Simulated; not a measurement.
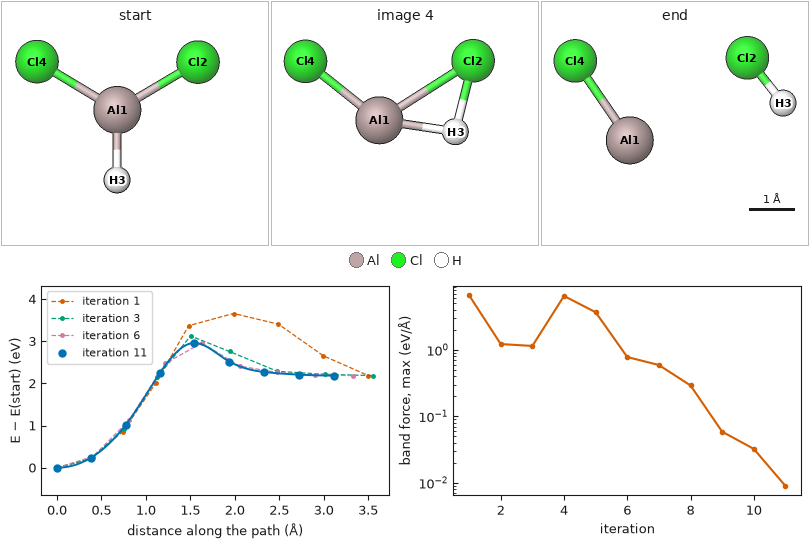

NEB run on AlHCl2. Images are numbered from 0 (start) to 8 (end). The plot follows the band through its iterations. Style: ball-and-stick. Shown face on.

These are results of RKS PBE0-D4/def2-SVP, not measurements. Settings: 7 movable images; climbing image; force threshold 0.03 eV/Å; iteration limit 60; starting path through a guess of the saddle point.

> How did the profile develop, and is the result final?

The result is final at these settings. The band converged in 11 iterations. The largest component of the band force went from 6.6 to 0.009 eV/Å. The climbing image converged on the top of the path. Its vibrational analysis gives one imaginary mode (1032i cm⁻¹), as a transition state must have. The first iteration put the highest image at 3.66 eV. The energy climbs by 2.96 eV to image 4 and then falls by 0.77 eV, so the end point sits at +2.18 eV.

The run took 98 s on 1 thread of Arm Neoverse V2, on a shared host, peak memory 0.12 GiB.
